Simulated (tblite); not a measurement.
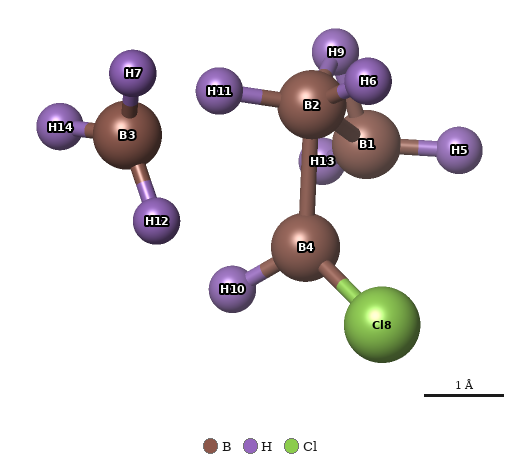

Fig. 1: The input geometry (ball-and-stick view, seen at a tilt; atoms are numbered from 1 in the order of the input).

Saddle-point search, with input and output: B₄H₉Cl

- system: B₄H₉Cl (arachno-B4H10 (Cl for H, site b on B))
- method: GFN2-xTB saddle search (eigenvector following) and harmonic vibrations, gas phase (tblite 0.8.0)

The run did not end well.

### Input file
```
{"job": {"xc": "GFN2-xTB", "basis": "xTB", "kind": "saddle"}, "charge": 0, "multiplicity": 1}
B      0.037236     0.863567     1.692429
B     -0.458271    -0.407771     0.597358
B     -0.659003    -0.597153    -2.033759
B      1.178766     0.367920     0.244061
H      0.461020     0.512444     2.730769
H     -0.410159    -1.525033     0.957799
H     -1.267426    -1.593672    -2.128780
Cl     2.524582    -0.623566     0.496591
H     -1.131781     0.310300     1.439657
H      1.339397     1.248013    -0.517215
H     -0.947197    -0.283433    -0.504698
H      0.512460    -0.690302    -2.054780
H     -0.058799     2.025205     1.538007
H     -1.120825     0.393480    -2.457439
```

The first line tells a small driver script what to run in tblite; the rest is the geometry in Å.

Hardware: 1 CPU thread, shared host.

Run as:
```bash
OMP_NUM_THREADS=1 python <driver script> task.json out
```

### What the program printed
```
step      E/eV     max force
  0    -382.25105   0.0373
  1    -382.24655   0.0502
  2    -382.24628   0.0400
  3    -382.24400   0.1027
  4    -382.24503   0.0483
  5    -382.24256   0.0591
  6    -382.24204   0.0557
  7    -382.24042   0.0840
  8    -382.23969   0.1010
  9    -382.24102   0.1003
 10    -382.23438   0.0881
 11    -382.23501   0.1299
 12    -382.23296   0.1726
 13    -382.23402   0.1570
 14    -382.23481   0.2700
 15    -382.23686   0.0809
 16    -382.24455   0.0619
 17    -382.25271   0.1039
 18    -382.26029   0.1233
 19    -382.26573   0.1595
 20    -382.27159   0.1049
 21    -382.27459   0.1190
 22    -382.27333   0.1798
 23    -382.27001   0.0650
 24    -382.26217   0.1517
 25    -382.27009   0.0360
 26    -382.27056   0.0258
 27    -382.27033   0.0564
 28    -382.27065   0.0278
 29    -382.27072   0.0335
 30    -382.27091   0.0353
 31    -382.27129   0.0317
 32    -382.27144   0.0418
 33    -382.27164   0.0485
 34    -382.27207   0.0538
 35    -382.27244   0.0526
 36    -382.27306   0.0513
 37    -382.27144   0.1199
 38    -382.27330   0.0311
 39    -382.27274   0.0413
 40    -382.27174   0.0500
 41    -382.27169   0.0339
 42    -382.27020   0.0623
 43    -382.26851   0.0840
 44    -382.26864   0.1083
 45    -382.26815   0.1115
 46    -382.26941   0.0798
 47    -382.26616   0.0996
 48    -382.26250   0.0909
 49    -382.26478   0.0437
 50    -382.25815   0.0736
 51    -382.25729   0.0685
 52    -382.25492   0.0902
 53    -382.24618   0.1681
 54    -382.25922   0.0927
 55    -382.25917   0.0426
 56    -382.26118   0.0435
 57    -382.26206   0.0607
 58    -382.26146   0.1112
 59    -382.26263   0.0507
 60    -382.26350   0.0421
 61    -382.26497   0.0397
 62    -382.26610   0.0494
 63    -382.26492   0.0565
 64    -382.26184   0.1002
 65    -382.26441   0.0503
 66    -382.26322   0.0478
 67    -382.25577   0.0614
 68    -382.25556   0.1536
 69    -382.25495   0.0521
 70    -382.25547   0.0555
lowest wavenumbers (cm-1): 27.3 59.2 108.5 129.2 178.7 219.6
```

### Trajectory as extended XYZ (Å, eV, eV/Å), 12 frames, from step=0 to step=70
```
14
Properties=species:S:1:pos:R:3:forces:R:3 step=0 energy=-382.25105
B     0.0372    0.8636    1.6924   -0.0100   0.0050  -0.0050
B    -0.4583   -0.4078    0.5974    0.0160  -0.0080   0.0020
B    -0.6590   -0.5972   -2.0338   -0.0070   0.0030   0.0010
B     1.1788    0.3679    0.2441    0.0090   0.0000   0.0120
H     0.4610    0.5124    2.7308   -0.0170   0.0100   0.0070
H    -0.4102   -1.5250    0.9578    0.0170  -0.0040   0.0050
H    -1.2674   -1.5937   -2.1288   -0.0170   0.0120   0.0070
Cl    2.5246   -0.6236    0.4966    0.0030  -0.0050   0.0120
H    -1.1318    0.3103    1.4397   -0.0030  -0.0020  -0.0170
H     1.3394    1.2480   -0.5172    0.0140  -0.0020   0.0110
H    -0.9472   -0.2834   -0.5047    0.0310  -0.0090  -0.0040
H     0.5125   -0.6903   -2.0548   -0.0130  -0.0080  -0.0340
H    -0.0588    2.0252    1.5380   -0.0080   0.0010  -0.0100
H    -1.1208    0.3935   -2.4574   -0.0150   0.0080   0.0140
14
Properties=species:S:1:pos:R:3:forces:R:3 step=6 energy=-382.24204
B     0.0389    0.8436    1.6877   -0.0050   0.0050   0.0010
B    -0.4633   -0.4015    0.5708    0.0130  -0.0080   0.0080
B    -0.6543   -0.6065   -1.9872   -0.0020   0.0090  -0.0280
B     1.1699    0.3920    0.2188    0.0130  -0.0020   0.0140
H     0.4669    0.4668    2.7149   -0.0100   0.0160   0.0150
H    -0.4046   -1.5273    0.9004    0.0140  -0.0010   0.0190
H    -1.3353   -1.5547   -2.0973   -0.0050   0.0180  -0.0090
Cl    2.5508   -0.5434    0.4986   -0.0050  -0.0050   0.0080
H    -1.1328    0.2961    1.4328   -0.0010  -0.0030  -0.0050
H     1.3020    1.2670   -0.5540    0.0120  -0.0100   0.0140
H    -0.9809   -0.2472   -0.5152    0.0300  -0.0170   0.0000
H     0.5075   -0.7998   -1.9685   -0.0340   0.0040  -0.0440
H    -0.0539    2.0086    1.5599   -0.0100   0.0100  -0.0090
H    -1.0110    0.4063   -2.4616   -0.0090  -0.0170   0.0180
14
Properties=species:S:1:pos:R:3:forces:R:3 step=12 energy=-382.23296
B     0.0139    0.8533    1.6711   -0.0080   0.0350   0.0230
B    -0.4319   -0.4571    0.6000    0.0100  -0.0010   0.0220
B    -0.6446   -0.5974   -1.9894   -0.0210  -0.0190  -0.0840
B     1.1545    0.4222    0.2133    0.0090  -0.0010   0.0230
H     0.4998    0.5579    2.7020   -0.0440   0.0270  -0.0280
H    -0.2929   -1.5754    0.9348    0.0080   0.0230   0.0140
H    -1.5573   -1.3104   -2.2131    0.1230   0.0990   0.0380
Cl    2.5802   -0.4398    0.4853    0.0020  -0.0170   0.0140
H    -1.1170    0.1994    1.4803    0.0200   0.0160  -0.0080
H     1.2279    1.2674   -0.5983    0.0210   0.0060   0.0200
H    -0.9773   -0.3361   -0.4743    0.0350  -0.0150  -0.0120
H     0.4212   -1.1033   -1.9357   -0.1350   0.0730  -0.0790
H    -0.1824    2.0025    1.4957    0.0110  -0.0620   0.0150
H    -0.6942    0.5168   -2.3717   -0.0330  -0.1630   0.0430
14
Properties=species:S:1:pos:R:3:forces:R:3 step=19 energy=-382.26573
B    -0.0265    0.8999    1.6241    0.0010   0.0020   0.0090
B    -0.3616   -0.5098    0.6422    0.0000  -0.0030   0.0000
B    -0.7023   -0.5371   -2.0258    0.0350   0.0000  -0.0530
B     1.2208    0.3509    0.2771    0.0060   0.0020   0.0070
H     0.4302    0.7330    2.6945   -0.0130  -0.0010   0.0020
H    -0.2216   -1.6037    1.0511   -0.0050   0.0160   0.0010
H    -1.5633   -1.3209   -2.2006    0.0740   0.0690   0.0110
Cl    2.5826   -0.6085    0.5628   -0.0030   0.0040   0.0120
H    -1.1081    0.1713    1.4494    0.0050   0.0020  -0.0160
H     1.3780    1.2079   -0.5105    0.0040  -0.0030   0.0070
H    -0.8417   -0.4651   -0.4690    0.0260  -0.0010   0.0000
H     0.4070   -0.9221   -2.1512   -0.1490   0.0530  -0.0210
H    -0.2805    2.0096    1.3325    0.0120   0.0010   0.0060
H    -0.9130    0.5947   -2.2766    0.0060  -0.1400   0.0350
14
Properties=species:S:1:pos:R:3:forces:R:3 step=25 energy=-382.27009
B    -0.0113    0.9138    1.6266    0.0020  -0.0030   0.0010
B    -0.3766   -0.4859    0.6435    0.0110  -0.0020   0.0020
B    -0.7030   -0.5388   -2.0239   -0.0250  -0.0080  -0.0090
B     1.2265    0.3184    0.2789    0.0240   0.0000  -0.0010
H     0.4219    0.7217    2.7017   -0.0080  -0.0040   0.0110
H    -0.2884   -1.5775    1.0702    0.0050  -0.0030   0.0080
H    -1.3958   -1.4730   -2.1807    0.0010   0.0130   0.0060
Cl    2.5392   -0.7235    0.5194   -0.0150   0.0300   0.0130
H    -1.1180    0.2328    1.4213   -0.0050   0.0030  -0.0050
H     1.4292    1.2034   -0.4678    0.0060  -0.0280   0.0130
H    -0.8295   -0.4469   -0.4794    0.0090  -0.0040  -0.0090
H     0.4503   -0.7035   -2.1747   -0.0020   0.0000  -0.0220
H    -0.2153    2.0345    1.3407    0.0050   0.0060  -0.0010
H    -1.1292    0.5245   -2.2756   -0.0090   0.0000  -0.0050
14
Properties=species:S:1:pos:R:3:forces:R:3 step=31 energy=-382.27129
B    -0.0167    0.9049    1.6298   -0.0010   0.0020   0.0030
B    -0.3648   -0.4978    0.6432    0.0060   0.0000   0.0020
B    -0.7091   -0.5416   -2.0334   -0.0080  -0.0030  -0.0140
B     1.2261    0.3397    0.2820    0.0050   0.0010   0.0060
H     0.4192    0.7185    2.7054   -0.0120  -0.0020   0.0040
H    -0.2514   -1.5896    1.0643    0.0010   0.0030   0.0050
H    -1.5024   -1.3921   -2.1904    0.0050   0.0110   0.0050
Cl    2.5726   -0.6423    0.5649    0.0040   0.0030   0.0120
H    -1.1135    0.2052    1.4282    0.0000   0.0050  -0.0090
H     1.3968    1.1984   -0.5009    0.0050  -0.0030   0.0040
H    -0.8228   -0.4588   -0.4772    0.0170  -0.0040  -0.0050
H     0.4201   -0.8316   -2.1816   -0.0220   0.0060  -0.0220
H    -0.2369    2.0232    1.3438    0.0070  -0.0010   0.0030
H    -1.0173    0.5638   -2.2781   -0.0080  -0.0180   0.0030
14
Properties=species:S:1:pos:R:3:forces:R:3 step=38 energy=-382.27330
B    -0.0642    0.9132    1.5941    0.0010   0.0000   0.0050
B    -0.2940   -0.5535    0.6655    0.0020   0.0040  -0.0020
B    -0.7417   -0.5135   -2.0472   -0.0050  -0.0060  -0.0130
B     1.2583    0.3450    0.3196    0.0030   0.0020   0.0040
H     0.3500    0.8175    2.6900   -0.0110  -0.0100   0.0020
H    -0.1424   -1.6228    1.1310   -0.0040   0.0060  -0.0010
H    -1.6872   -1.1964   -2.1803    0.0120   0.0020   0.0100
Cl    2.6210   -0.6092    0.6233    0.0060   0.0080   0.0170
H    -1.1056    0.1327    1.4004    0.0010   0.0070  -0.0110
H     1.4270    1.1998   -0.4681    0.0040  -0.0040   0.0000
H    -0.7040   -0.5736   -0.4736    0.0130   0.0030  -0.0040
H     0.3046   -0.9788   -2.3078   -0.0260   0.0130  -0.0110
H    -0.3501    1.9956    1.2378    0.0150  -0.0020   0.0090
H    -0.8718    0.6442   -2.1845   -0.0110  -0.0220  -0.0050
14
Properties=species:S:1:pos:R:3:forces:R:3 step=44 energy=-382.26864
B    -0.1263    0.9061    1.5160    0.0060  -0.0050   0.0090
B    -0.1964   -0.6225    0.6606    0.0010   0.0100  -0.0030
B    -0.8115   -0.4654   -2.0364   -0.0130  -0.0440  -0.0400
B     1.3255    0.3472    0.3861    0.0090  -0.0050   0.0040
H     0.2371    0.9293    2.6338   -0.0070  -0.0200   0.0090
H    -0.0082   -1.6669    1.1682   -0.0080   0.0050  -0.0020
H    -1.8881   -0.9421   -2.0690    0.1030   0.0300   0.0120
Cl    2.7029   -0.5494    0.7948   -0.0110   0.0220   0.0150
H    -1.0851    0.0271    1.3363    0.0020   0.0100  -0.0120
H     1.5206    1.1946   -0.4037   -0.0020  -0.0060  -0.0060
H    -0.5463   -0.6949   -0.4956    0.0060   0.0070  -0.0110
H     0.0850   -1.0970   -2.4653   -0.0900   0.0560   0.0220
H    -0.4809    1.9287    1.0609    0.0210   0.0090   0.0160
H    -0.7282    0.7052   -2.0866   -0.0180  -0.0670  -0.0140
14
Properties=species:S:1:pos:R:3:forces:R:3 step=50 energy=-382.25815
B    -0.1749    0.8948    1.4292    0.0040   0.0050   0.0160
B    -0.1183   -0.6737    0.6443   -0.0140   0.0110  -0.0090
B    -0.8648   -0.4202   -1.9940    0.0290  -0.0100  -0.0130
B     1.3783    0.3415    0.4354   -0.0360   0.0310  -0.0140
H     0.1243    1.0046    2.5614   -0.0070  -0.0260  -0.0010
H     0.0765   -1.6953    1.1960   -0.0130   0.0170  -0.0140
H    -1.9736   -0.7860   -1.9028   -0.0450  -0.0320   0.0000
Cl    2.7476   -0.5233    0.9245    0.0590  -0.0130   0.0420
H    -1.0706   -0.0450    1.2501    0.0010   0.0120  -0.0090
H     1.6084    1.1948   -0.3390   -0.0130  -0.0030  -0.0180
H    -0.4013   -0.7916   -0.5269    0.0070   0.0190   0.0080
H    -0.1031   -1.1030   -2.5685   -0.0020  -0.0090  -0.0070
H    -0.5558    1.8673    0.8914    0.0330  -0.0080   0.0370
H    -0.6726    0.7353   -2.0012   -0.0020   0.0070  -0.0170
14
Properties=species:S:1:pos:R:3:forces:R:3 step=57 energy=-382.26206
B    -0.1423    0.8935    1.3822    0.0060   0.0010   0.0130
B    -0.1036   -0.6901    0.6223    0.0010   0.0120  -0.0040
B    -0.9408   -0.3875   -1.9923   -0.0010  -0.0050  -0.0160
B     1.4313    0.3014    0.4707    0.0330   0.0100  -0.0170
H     0.1185    1.0312    2.5204   -0.0040  -0.0270   0.0200
H     0.0736   -1.7087    1.1851   -0.0110   0.0070  -0.0060
H    -1.9814   -0.9264   -1.9220    0.0270   0.0000   0.0000
Cl    2.7673   -0.4417    1.2016   -0.0360   0.0420  -0.0250
H    -1.0477   -0.0379    1.2121   -0.0050   0.0150  -0.0130
H     1.7009    1.0328   -0.4114   -0.0070  -0.0440   0.0320
H    -0.3812   -0.8069   -0.5473    0.0050   0.0140  -0.0080
H    -0.0962   -0.8981   -2.6282   -0.0230   0.0020   0.0150
H    -0.4788    1.8572    0.8016    0.0240   0.0150   0.0330
H    -0.9197    0.7812   -1.8948   -0.0090  -0.0420  -0.0250
14
Properties=species:S:1:pos:R:3:forces:R:3 step=63 energy=-382.26492
B    -0.1106    0.8861    1.4084    0.0030  -0.0020   0.0100
B    -0.1413   -0.6933    0.6376   -0.0020   0.0130  -0.0120
B    -0.9279   -0.3742   -2.0097   -0.0070  -0.0300  -0.0220
B     1.4105    0.2784    0.4339    0.0250   0.0160  -0.0140
H     0.1704    0.9998    2.5445   -0.0090  -0.0230   0.0110
H     0.0512   -1.7100    1.1996   -0.0120   0.0090  -0.0100
H    -1.9387   -0.9715   -2.0382    0.0440   0.0060   0.0110
Cl    2.7675   -0.3121    1.2520   -0.0220   0.0150  -0.0280
H    -1.0505   -0.0165    1.2540    0.0020   0.0130  -0.0190
H     1.6458    0.8827   -0.5480   -0.0010  -0.0220   0.0520
H    -0.4738   -0.8106   -0.5170    0.0150   0.0140  -0.0010
H    -0.0059   -0.8177   -2.5865   -0.0440   0.0040   0.0200
H    -0.4178    1.8700    0.8440    0.0190   0.0150   0.0240
H    -0.9790    0.7889   -1.8745   -0.0110  -0.0280  -0.0220
14
Properties=species:S:1:pos:R:3:forces:R:3 step=70 energy=-382.25547
B    -0.1387    0.8938    1.3866    0.0030   0.0050   0.0180
B    -0.1316   -0.7011    0.6475   -0.0070   0.0120  -0.0050
B    -0.9068   -0.3701   -1.9912   -0.0060  -0.0260  -0.0140
B     1.4038    0.2863    0.4371   -0.0210   0.0100   0.0000
H     0.1678    1.0599    2.5104   -0.0110  -0.0330   0.0030
H     0.0762   -1.7168    1.2058   -0.0150   0.0100  -0.0070
H    -1.9446   -0.9168   -2.0052    0.0130  -0.0160   0.0060
Cl    2.7588   -0.4210    1.1568    0.0290  -0.0060   0.0230
H    -1.0462   -0.0483    1.2813    0.0030   0.0210  -0.0200
H     1.6467    0.9801   -0.4782   -0.0060   0.0190  -0.0170
H    -0.4622   -0.8211   -0.5076    0.0090   0.0130  -0.0060
H    -0.0147   -0.8611   -2.5738   -0.0160  -0.0070   0.0000
H    -0.5068    1.8417    0.7978    0.0360   0.0050   0.0420
H    -0.9017    0.7945   -1.8672   -0.0120  -0.0060  -0.0230
```

### Outcome

| quantity | value |
| --- | --- |
| outcome | not converged |
| total energy | −382.2555 eV |
| point group | C1 |
| wall time | 6.2 s |
| peak memory | 0.18 GiB |

The run did not converge. At least one of its steps failed, so the values that rest on that step are not results.

Hardware used: one thread of Arm Neoverse V2. The machine was shared with other jobs.
